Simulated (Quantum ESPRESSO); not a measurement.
# Electron bands of Sc₂CCl₂

A single layer of Sc₂CCl₂ with a hexagonal cell, 5.8 Å from its lowest to its highest nuclei, with a = 3.446 Å in the plane. The plot shows bands computed with PBE in Quantum ESPRESSO (a plane-wave cutoff of 1007 eV). Dots are the computed points. Zero is the top of the valence band.

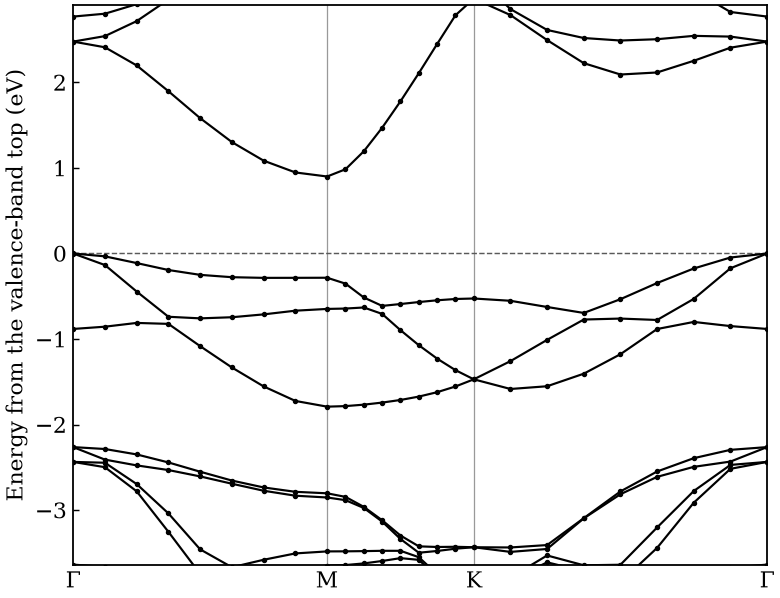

**Where on the path is the highest filled state?** At Γ.

**Where does the lowest empty state lie?** At M.

**Is the gap on this path direct, and how large is it?** Indirect, 0.90 eV; the smallest vertical gap is 1.18 eV.

Gaps from PBE tend to fall short of measured ones, often by a third or more.

Measured cost of this study's runs, whether or not they are used above (Quantum ESPRESSO's pw.x, PBE, Sc2CCl2, 5 atoms, cutoff 74 Ry), all on 4 MPI ranks of Arm Neoverse V1, shared host:

| run | k-mesh | wall time |
| --- | --- | --- |
| SCF | 12×12×1 | 57 s |
| bands at fixed density | – | 18 s |

Each time is that of one step. Some steps read the files of earlier runs, which need not all be listed here.

[This study's Quantum ESPRESSO runs used version 7.5.]
